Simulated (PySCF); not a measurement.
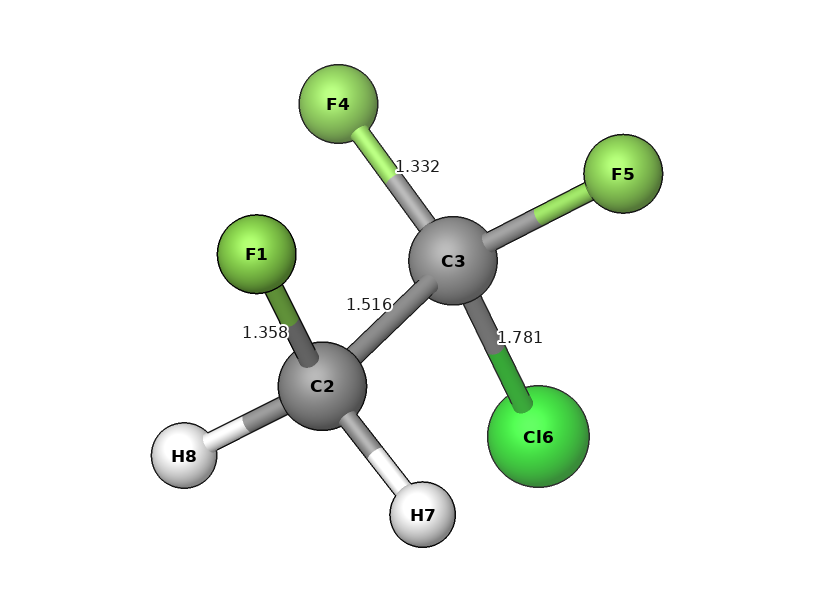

The numbers beside the sticks are distances in Å. Sticks don't show bond order. Computed geometry: PBE0-D3(BJ)/def2-SVP optimisation. No frequency run is at hand to confirm it as a minimum.

Assign a bond order to each marked bond.

F1–C2 single; C2–C3 single; C3–F4 single; C3–Cl6 single.

Give the structure as SMILES.

FCC(F)(F)Cl

The PBE0-D3(BJ)/def2-SVP geometry optimisation behind this (8 atoms in its input) took 28 s on one thread (processor not recorded).
